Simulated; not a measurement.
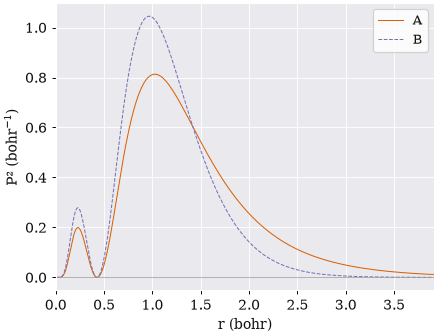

Two charge states of neptunium were computed: Np⁷⁺ in [Xe] 4f14 5d10 5f1 6s2 6p5; Np⁺ in [Rn] 5f4 6d1 7s1. Computed with the in-house radial solver: scalar-relativistic Kohn-Sham, SCAN, spin-unpolarised, spherical densities, finite nucleus.

The plot shows P² of the 5f orbital in both runs (large components where relativistic).

Which curve belongs to which run?

A is Np⁺ in [Rn] 5f4 6d1 7s1 (⟨r⟩ = 1.40 bohr, eigenvalue −10.3 eV); B is Np⁷⁺ in [Xe] 4f14 5d10 5f1 6s2 6p5 (⟨r⟩ = 1.14 bohr, eigenvalue −88.7 eV). Fewer electrons screen less, so the orbital shrinks.

Two timed runs behind this needed 0.22 s of wall time each, on one thread (processor not recorded).
